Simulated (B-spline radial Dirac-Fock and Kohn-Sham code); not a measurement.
Th²⁺ in the configuration [Rn] 5f1 6d1. The calculation used Dirac–Fock ΔSCF (average of configuration, Fermi nucleus, Breit and QED terms, no correlation) (a B-spline radial atomic code). Open shells are averaged over j.

Before looking at the plot, say what to expect. Its caption: Bars give the relaxation, Breit and QED contributions (eV) to the binding energies of the deepest subshells, counted from the Koopmans value, on an axis that is logarithmic beyond ±1 eV.

For 1s (bound by 109.66 keV) relaxation contributes −102 eV, the Breit interaction −444 eV and QED −237 eV, so Breit is the largest correction there. For 4p3/2 the three are −14.1 eV, −1.7 eV and −0.28 eV. Relaxation is largest in size for 1s.

Here it is:

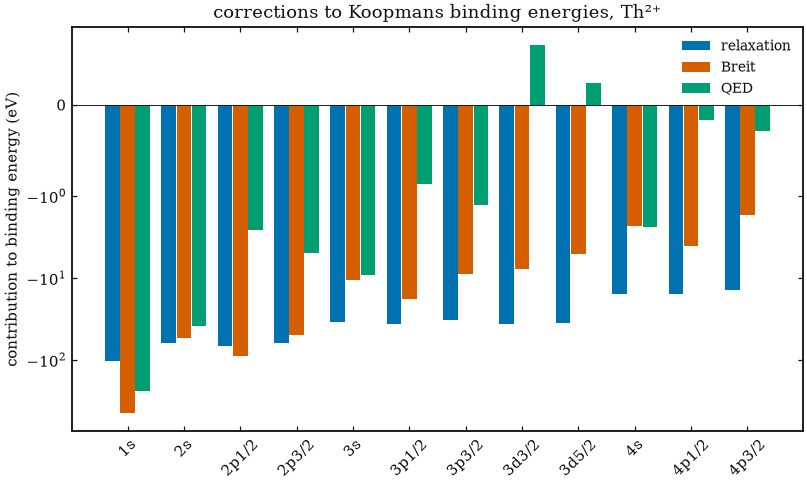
